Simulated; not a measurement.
```xyz
8
charge 2, multiplicity 1
C     1.0182    0.0000    0.0000
C     0.0000    1.0182    0.0000
C    -1.0182    0.0000    0.0000
C     0.0000   -1.0182    0.0000
H     2.1032    0.0000    0.0000
H     0.0000    2.1033    0.0000
H    -2.1032    0.0000    0.0000
H     0.0000   -2.1033    0.0000
```

Geometry: a fixed input geometry, not necessarily a minimum.

Work out the structure from the coordinates.

The species is C4H4(2+). All atoms lie on one plane.

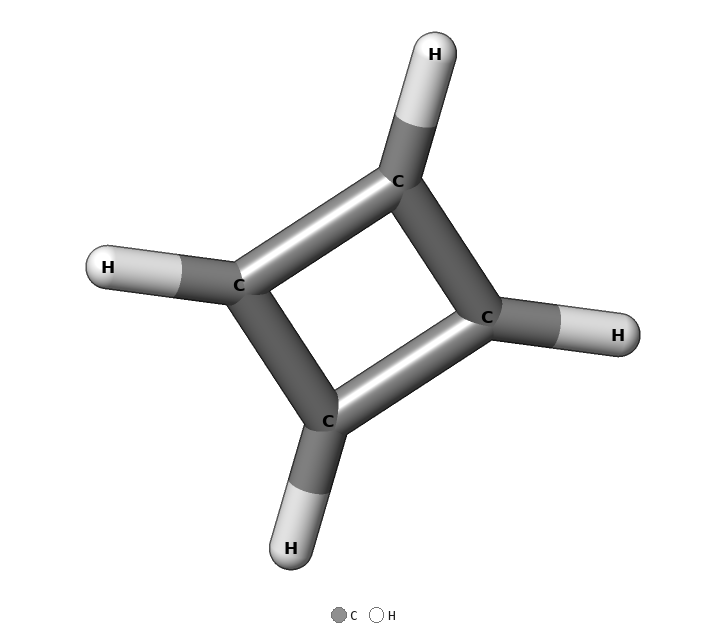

Source: calculation with the program.
